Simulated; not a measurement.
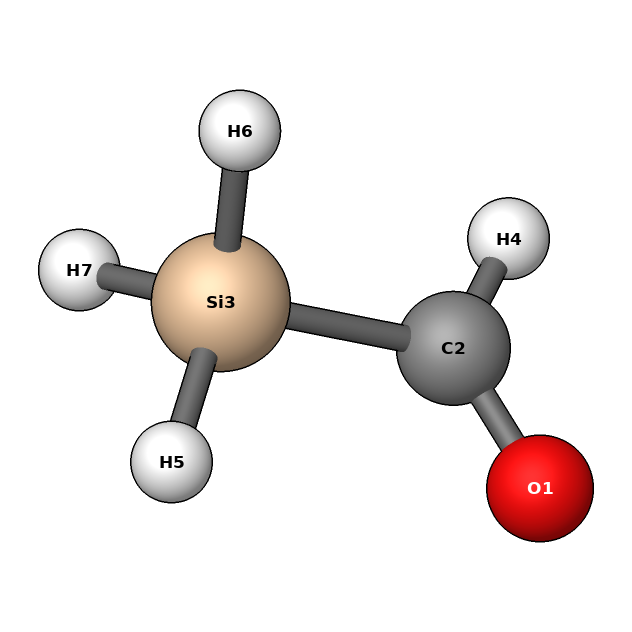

The questions are on Mulliken charges. The geometry was computed by an optimisation with PBE0-D4/def2-TZVP. No frequency run is at hand to confirm it as a minimum. Method: RKS PBE0-D4/def2-TZVP.

Question: Which atom carries the highest charge (most positive or least negative)?

Answer: Si3 (0.14 e).

Question: And the lowest?

Answer: O1 (−0.24 e).

Give the Mulliken charges atom by atom.

```tsv
atom	value (e)
O1	−0.24
C2	0.04
Si3	0.14
H4	0.08
H5	0.00
H6	−0.01
H7	−0.01
```

Mulliken values depend strongly on the basis set and can even reverse the polarity of a bond.

Cost: the PBE0-D4/def2-TZVP run behind this (7 atoms in its input) took 7.5 s of wall time on 2 threads of Intel Xeon 6975P-C. The host was shared, and the program was a development build.
